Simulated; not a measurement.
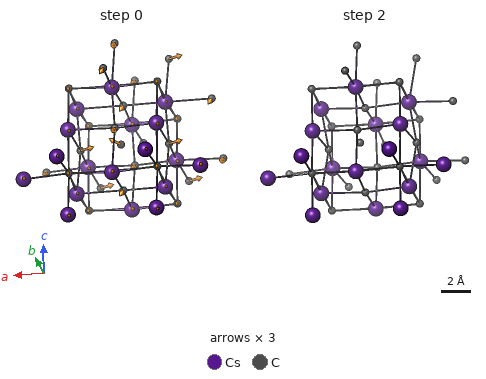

The structure of solid Cs$_{3}$C$_{5}$ (a generated structure, set up in P1) (coarse preliminary run) before (left) and after (right) a relaxation, at one scale. The orange arrows give the displacements (the part carried along by the change of the cell is left out), magnified 3 times.

Style: ball-and-stick. Shown: the cell of the calculation, reduced to other axes, from a free direction. Lengths and directions refer to the drawn axes.

Method: DFT PBE, scalar-relativistic, plane waves, PAW. Settings: plane-wave cutoff 420 eV; k-point mesh 4 × 4 × 4; occupations gaussian; smearing width 0.2 eV; collinear spin; cell and atoms relaxed; force threshold 0.025 eV/Å; at most 60 steps.

Question: What changed between the two?

Answer: The run was cut off at its time limit before the relaxation converged, so the last structure is only a point on the way. The energy falls by 195 meV per atom in 2 geometry steps. Largest force component: 0.49 eV/Å at the start, 3.5 eV/Å at the end. The pressure goes from −0.26 to −1.62 GPa. The atom that moves furthest relative to the cell is a C atom (0.37 Å roughly along [−3 1 0]). Largest moves by element: C 0.37 Å, Cs 0.11 Å. The volume changes by −1.8 %, with a 6.322 → 6.281 Å (−0.7 %), b 6.343 → 6.308 Å (−0.5 %), c 6.524 → 6.487 Å (−0.6 %), α 89.7° → 89.5°, β 89.4° → 89.2°. Some distances before and after: C–Cs 3.012 → 3.186 Å, C–Cs 3.309 → 3.145 Å, C–Cs 3.341 → 3.185 Å, C–Cs 3.322 → 3.174 Å. Among the angles between lasting bonds that change: C–Cs–C 170.7° → 160.3°, Cs–C–Cs 170.7° → 160.3°, Cs–C–Cs 173.4° → 163.8°. The space group stays P1 (No. 1). Cost: 4.6 min on 1 thread of Arm Neoverse V2 (shared host), peak memory 0.77 GiB.
